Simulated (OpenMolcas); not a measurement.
# Single-point calculation of MnI2 (part 1 of 3)

System: MnI2, multiplicity 4, SMILES [I][Mn][I].
Method: CASPT2/ANO-RCC-VDZP, DKH2 (OpenMolcas 26.06).

The geometry is that of the parent species in another charge or spin state. The geometry comes from this level: GFN2-xTB.

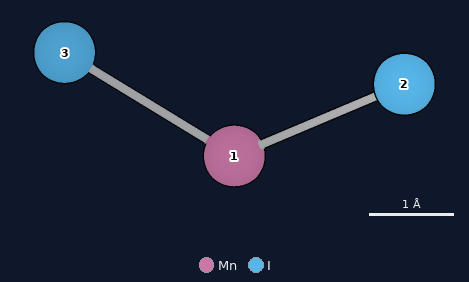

Figure 1. The structure (ball-and-stick view, seen at a tilt; atoms are numbered from 1 in the order of the input). Sticks mark near contacts.

### Input file
```
&GATEWAY
  Coord
  3
  bohr
  Mn    -1.19842651    -0.69220668    -0.03656620
  I      0.51908887     0.28243847     4.08556898
  I      0.67933764     0.40974932    -4.04900278
  Basis
  ANO-RCC-VDZP
  Group
  NoSym
  RICD

&SEWARD

&RASSCF
  FileOrb
  $CurrDir/step2.RasOrb
  Spin
  4
  Nactel
  9 0 0
  Inactive
  61
  Ras2
  7
  OrbListing
  Few
  OrbAppear
  Compact

&CASPT2
  IPEA
  0
  Imaginary
  0.1
```

Hardware: 1 thread of Arm Neoverse V2, 24 GiB of memory available, shared host.

Launch command:
```bash
export MOLCAS_MEM=1860
pymolcas step7.input > step7.log
```

### Log
```
--- Start Module: gateway ---

                                              &GATEWAY

                       available to each process: 1.9 GB of memory, 1 thread

++    Symmetry information:
      ---------------------

                    Character Table for C1

                             E
                    a        1  x, y, xy, Rz, z, xz, Ry, yz, Rx, I
--

++    Basis set information:
      ----------------------

      Basis set label: MN.ANO-RCC...5S4P2D1F.

      Electronic valence basis set:
      ------------------
      Associated Effective Charge  25.000000 au
      Associated Actual Charge     25.000000 au
      Nuclear Model: Point charge

      Shell  nPrim  nBasis  Cartesian Spherical Contaminant
         s      21       5        X
         p      15       4        X
         d      10       2                 X
         f       6       1                 X

      Basis set label: I.ANO-RCC...6S5P3D1F.

      Electronic valence basis set:
      ------------------
      Associated Effective Charge  53.000000 au
      Associated Actual Charge     53.000000 au
      Nuclear Model: Point charge

      Shell  nPrim  nBasis  Cartesian Spherical Contaminant
         s      22       6        X
         p      19       5        X
         d      13       3                 X
         f       5       1                 X
--

++    Molecular structure info:
      -------------------------

                    ************************************************
                    **** Cartesian Coordinates / bohr, angstrom ****
                    ************************************************

     Center  Label                x              y              z                     x              y              z
        1      MN1             -1.198427      -0.692207      -0.036566             -0.634180      -0.366300      -0.019350
        2      I2               0.519089       0.282438       4.085569              0.274690       0.149460       2.161990
        3      I3               0.679338       0.409749      -4.049003              0.359490       0.216830      -2.142640

                    ***************************************
                    *    InterNuclear Distances / bohr    *
                    ***************************************

               1 MN1           2 I2            3 I3
    1 MN1      0.000000
    2 I2       4.570754        0.000000
    3 I3       4.565080        8.137146        0.000000

                    *******************************************
                    *    InterNuclear Distances / angstrom    *
                    *******************************************

               1 MN1           2 I2            3 I3
    1 MN1      0.000000
    2 I2       2.418739        0.000000
    3 I3       2.415736        4.305992        0.000000
--

            Nuclear Potential Energy            925.34041513 au

--- Stop Module: gateway /rc=_RC_ALL_IS_WELL_ ---
--- Module gateway spent 7 seconds ---

--- Start Module: seward ---

                                              &SEWARD

                       available to each process: 1.9 GB of memory, 1 thread

               SEWARD will generate:
                  Multipole Moment integrals up to order  2
                  Kinetic Energy integrals
                  Nuclear Attraction integrals (point charge)
                  One-Electron Hamiltonian integrals
                  Velocity integrals
                  Relativistic Douglas-Kroll-Hess integrals:
                    - Parametrization         : EXP
                    - DKH order of Hamiltonian: 2
                    - DKH order of Properties : 0
                         - multipole moment operators
                         - electric potential operators
                         - contact operators
                  Orbital angular momentum around (  0.2793   0.1613   0.0085 )
                  Velocity quadrupole around (  0.2793   0.1613   0.0085 )
                  Atomic mean-field integrals
                  RI decomposed two-electron repulsion integrals stored Cholesky style
                   - acCD auxiliary basis
                   - CD Threshold:   1.00E-04

                   Integrals are discarded if absolute value <: 1.00E-14
                   Integral cutoff threshold is set to       <: 1.00E-16

            Nuclear Potential Energy            925.34041513 au

      Basis set specifications :
      Symmetry species         a
      Basis functions          120

--- Stop Module: seward /rc=_RC_ALL_IS_WELL_ ---
--- Module seward spent 8 seconds ---

--- Start Module: rasscf ---

                                              &RASSCF

                       available to each process: 1.9 GB of memory, 1 thread

      Header of the ONEINT file:
      --------------------------

      OrdInt status: non-squared

      Cartesian coordinates in angstrom:
      -----------------------------------------------------
      No.  Label        X            Y            Z
      -----------------------------------------------------
       1   MN1       -0.63418000  -0.36630000  -0.01935000
       2   I2         0.27469000   0.14946000   2.16199000
       3   I3         0.35949000   0.21683000  -2.14264000
      -----------------------------------------------------
      Nuclear repulsion energy =  925.34041513

++    Wave function specifications:
      -----------------------------

      Number of closed shell electrons         122
      Number of electrons in active shells       9
      Max number of holes in RAS1 space          0
      Max nr of electrons in RAS3 space          0
      Number of inactive orbitals               61
      Number of active orbitals                  7
      Number of secondary orbitals              52
      Spin quantum number                      1.5
      State symmetry                             1
--

++    Orbital specifications:
      -----------------------

      Symmetry species                           1
                                                 a
      Frozen orbitals                            0
      Inactive orbitals                         61
      Active orbitals                            7
      RAS1 orbitals                              0
      RAS2 orbitals                              7
      RAS3 orbitals                              0
      Secondary orbitals                        52
      Deleted orbitals                           0
      Number of basis functions                120
--

++    CI expansion specifications:
      ----------------------------

      Number of CSFs                           224
      Number of determinants                   245
      Number of root(s) required                 1
      Root chosen for geometry opt.              1
      CI root used                               1

      highest root included in the CI            1
      max. size of the explicit Hamiltonian    200
--

++    Optimization specifications:
      ----------------------------

      RASSCF algorithm: LK RI/DF
      Maximum number of macro iterations       200
      Maximum number of SX iterations          100
      Threshold for RASSCF energy            1.000E-08
      Threshold for max MO rotation          1.000E-01
      Threshold for max BLB element          1.000E-04
      Level shift parameter                  5.000E-01
      Make Quasi-Newton update
--

      The MO-coefficients are taken from the file:
      step2.RasOrb
      Title: RASSCF average (pseudo-natural) orbitals

      Total molecular charge    0.00

      ************************************************************************************************************************
      *                                            Wave function control section                                             *
      ************************************************************************************************************************

                                         RASSCF iterations: Energy and convergence statistics
                                         ----------------------------------------------------

          iter iter root      energy       change     param      element    value   shift minimum  type update hh:mm:ss
 Nr of preliminary CI iterations:   2
      Total energies have been shifted. Add               -15000.00 au
        1   1   67    1  -379.02623060    0.00E+00   7.48E-02   44 120 1 -7.50E-02*  0.33   0.00    SX    NO    0:00:01
        2   4   11    1  -379.04599580   -1.98E-02* -1.01E-01*  45 111 1 -4.41E-02*  0.35   0.00    SX    NO    0:00:00
        3   3   13    1  -379.05666257   -1.07E-02*  8.95E-02   45 111 1  3.33E-02*  0.36   0.00    SX    NO    0:00:00
        4   3   13    1  -379.07344068   -1.68E-02*  8.13E-02   58  69 1  2.06E-02*  0.38   0.00    SX    NO    0:00:00
        5   3   24    1  -379.08176760   -8.33E-03*  1.89E-01*  58  72 1 -2.73E-02*  0.37   1.40    QN   YES    0:00:00
        6   4   22    1  -379.08917684   -7.41E-03* -2.56E-02   45 111 1 -2.82E-02*  0.33   0.79    QN   YES    0:00:00
        7   3   22    1  -379.09071516   -1.54E-03* -6.28E-02   45 111 1  2.66E-02*  0.34   0.82    QN   YES    0:00:00
        8   3   24    1  -379.09181568   -1.10E-03* -7.16E-02   45 111 1  1.63E-02*  0.34   2.50    LS   YES    0:00:00
        9   3   20    1  -379.09247433   -6.59E-04*  5.87E-02   45 111 1  1.34E-02*  0.34   1.19    QN   YES    0:00:00
       10   3   20    1  -379.09304783   -5.73E-04*  4.52E-02   43 120 1 -5.42E-03*  0.34   1.36    QN   YES    0:00:00
       11   3   19    1  -379.09330934   -2.62E-04*  2.73E-02   43 120 1  1.88E-03*  0.33   1.27    QN   YES    0:00:00
       12   3   19    1  -379.09341048   -1.01E-04* -2.45E-02   43 120 1  3.71E-03*  0.34   1.22    QN   YES    0:00:00
       13   3   19    1  -379.09346365   -5.32E-05* -2.64E-02   43 120 1  2.18E-03*  0.34   1.16    QN   YES    0:00:00
       14   3   19    1  -379.09349026   -2.66E-05* -5.85E-02   43 120 1  1.55E-03*  0.34   1.34    QN   YES    0:00:00
       15   4   19    1  -379.09351628   -2.60E-05* -1.03E-01*  43 120 1 -2.59E-03*  0.34   1.16    QN   YES    0:00:00
       16   4   20    1  -379.09355956   -4.33E-05* -1.14E-01*  43 120 1 -3.38E-03*  0.34   2.50    LS   YES    0:00:00
       17   4   21    1  -379.09362843   -6.89E-05* -1.22E-01*  43 120 1 -5.18E-03*  0.34   2.50    LS   YES    0:00:00
       18   3   22    1  -379.09373124   -1.03E-04* -1.39E-01*  43 120 1 -7.03E-03*  0.34   2.50    QN   YES    0:00:00
       19   4   20    1  -379.09354596    1.85E-04* -1.07E-01*  45 111 1  3.81E-03*  0.34  -0.50    LS   YES    0:00:00
       20   3   21    1  -379.09367722   -1.31E-04* -1.14E-01*  43 120 1 -6.64E-03*  0.34   2.50    LS   YES    0:00:00
       21   3   22    1  -379.09390195   -2.25E-04* -1.86E-01*  43 120 1 -9.21E-03*  0.34   2.50    QN   YES    0:00:00
       22   4   21    1  -379.09362183    2.80E-04* -1.31E-01*  44 112 1  3.31E-03*  0.34  -0.50    LS   YES    0:00:00
       23   3   22    1  -379.09379972   -1.78E-04* -1.31E-01*  43 120 1 -8.25E-03*  0.34   2.50    LS   YES    0:00:00
       24   3   22    1  -379.09405783   -2.58E-04* -1.17E-01*  43 120 1 -1.11E-02*  0.34   2.50    QN   YES    0:00:00
       25   4   23    1  -379.09354097    5.17E-04* -3.48E-01*  62  70 1  7.07E-03*  0.33  -0.50    QN   YES    0:00:00
       26   4   24    1  -379.09499145   -1.45E-03*  1.69E-01*  43 120 1 -2.18E-02*  0.34   1.37    QN   YES    0:00:00
       27   3   21    1  -379.09414204    8.49E-04* -2.11E-01*  43 120 1 -2.35E-02*  0.34  -0.50    QN   YES    0:00:00
       28   4   24    1  -379.09529554   -1.15E-03*  5.01E-01*  63 120 1  8.13E-03*  0.34  -0.50    QN   YES    0:00:00
       29   3   28    1  -379.09872363   -3.43E-03* -2.56E-01*  43 120 1 -7.33E-03*  0.34   0.00    SX    NO    0:00:00
       30   3   21    1  -379.10126145   -2.54E-03*  2.24E-01*  63 120 1  3.03E-03*  0.34   2.12    QN   YES    0:00:00
       31   3   22    1  -379.10285068   -1.59E-03*  9.08E-02   22  68 1  1.90E-03*  0.34   1.54    LS   YES    0:00:00
       32   3   22    1  -379.10308680   -2.36E-04*  5.66E-02   43 120 1 -2.35E-03*  0.34   1.43    QN   YES    0:00:00
       33   3   21    1  -379.10323466   -1.48E-04*  3.56E-02   63 117 1 -1.48E-03*  0.35   1.77    QN   YES    0:00:00
       34   3   21    1  -379.10333619   -1.02E-04* -2.26E-02   43 120 1  8.64E-04*  0.35   1.53    QN   YES    0:00:00
       35   3   21    1  -379.10338334   -4.72E-05*  1.88E-02   63 120 1  6.89E-04*  0.35   1.76    QN   YES    0:00:00
       36   4   21    1  -379.10341758   -3.42E-05*  1.72E-02   44 117 1 -6.01E-04*  0.34   1.62    QN   YES    0:00:00
       37   4   20    1  -379.10343470   -1.71E-05*  9.62E-03   42  64 1  3.70E-04*  0.34   1.40    QN   YES    0:00:00
       38   3   18    1  -379.10344101   -6.31E-06* -5.34E-03   43 120 1 -3.25E-04*  0.34   1.38    QN   YES    0:00:00
       39   4   17    1  -379.10344402   -3.01E-06*  3.69E-03   68  90 1 -1.34E-04*  0.34   1.35    QN   YES    0:00:00
       40   4   16    1  -379.10344563   -1.61E-06*  4.25E-03   44 120 1  1.51E-04*  0.34   1.53    QN   YES    0:00:00
       41   4   16    1  -379.10344656   -9.34E-07*  2.85E-03   44 120 1  1.57E-04*  0.34   1.37    QN   YES    0:00:00
       42   4   16    1  -379.10344703   -4.70E-07*  4.71E-03   44 120 1  1.04E-04*  0.34   1.58    QN   YES    0:00:00
       43   4   15    1  -379.10344746   -4.29E-07*  4.41E-03   44 120 1 -6.96E-05   0.34   1.34    QN   YES    0:00:00
       44   4   14    1  -379.10344773   -2.74E-07*  4.11E-03   44 112 1 -5.14E-05   0.34   1.49    QN   YES    0:00:00
       45   4   14    1  -379.10344792   -1.86E-07*  1.65E-03   60  68 1  3.79E-05   0.34   1.26    QN   YES    0:00:00
       46   3   14    1  -379.10344799   -7.20E-08*  1.42E-03   44 120 1  7.44E-05   0.34   1.52    QN   YES    0:00:00
       47   3   13    1  -379.10344804   -5.37E-08* -2.97E-04   42  68 1 -3.69E-05   0.34   1.16    QN   YES    0:00:00
       48   3   13    1  -379.10344807   -2.46E-08* -6.10E-04   44 120 1  5.01E-05   0.34   2.02    QN   YES    0:00:00
       49   3   11    1  -379.10344809   -1.97E-08* -8.77E-05   44 120 1 -3.06E-05   0.34   1.01    QN   YES    0:00:00
       50   1   11    1  -379.10344809   -3.80E-09   4.18E-04   44 120 1  3.79E-05   0.34   2.50    QN   YES    0:00:00
      Convergence after 50 iterations
       51   3   11    1  -379.10344810   -4.41E-09   4.18E-04   42  68 1  1.08E-05   0.34   2.50    QN   YES    0:00:00

      ************************************************************************************************************************
                                                      Wave function printout:
                       occupation of active orbitals, and spin coupling of open shells (u,d: Spin up or down)
      ************************************************************************************************************************

      Note: transformation to natural orbitals
      has been made, which may change the order of the CSFs.
```

The OpenMolcas run behind this (3 atoms in its input) took 62 s on one thread of Arm Neoverse V2. The machine was shared, so the time is rough.
